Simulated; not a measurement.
```json
{"atom": "N", "x (Å)": "-0.7658", "y (Å)": "1.1222", "z (Å)": "-0.4899"}
{"atom": "Ga", "x (Å)": "0.1487", "y (Å)": "-0.4012", "z (Å)": "-0.1931"}
{"atom": "O", "x (Å)": "1.7499", "y (Å)": "-0.4470", "z (Å)": "0.5834"}
{"atom": "F", "x (Å)": "-0.5928", "y (Å)": "-1.9432", "z (Å)": "-0.6095"}
{"atom": "H", "x (Å)": "-1.5936", "y (Å)": "1.1365", "z (Å)": "-1.0749"}
{"atom": "H", "x (Å)": "-0.3213", "y (Å)": "2.0309", "z (Å)": "-0.4233"}
{"atom": "H", "x (Å)": "2.0827", "y (Å)": "-1.3448", "z (Å)": "0.7133"}
```

Level of theory: RKS B3LYP/def2-SVP.

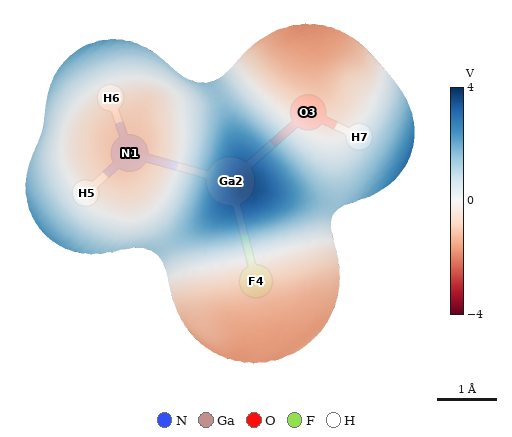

FGaH3NO (SMILES [NH2][Ga]([OH])[F]). The molecular electrostatic potential painted on the density surface at 0.004 e/bohr³, seen across its widest extent; red is negative and blue positive.

### Which sites attract a positive test charge, and which a negative one?

A positive charge is drawn to the negative regions and a negative charge to the positive ones. The most negative region (about −1.8 V) lies over O3, the most positive (about +3.4 V) over Ga2. O3 is a likely acceptor of a hydrogen bond.

Run time: the B3LYP/def2-SVP relaxation behind this (7 atoms in its input) needed 42 s of wall time on one thread of Arm Neoverse V1, with a peak memory of 0.18 GiB. Launch command: `dft run input.yaml --threads 1 --pin off --max-ram 2048MiB --backend cpu --events-out ev --progress --plain --runs-dir out`. The host was shared, and the program was a development build.
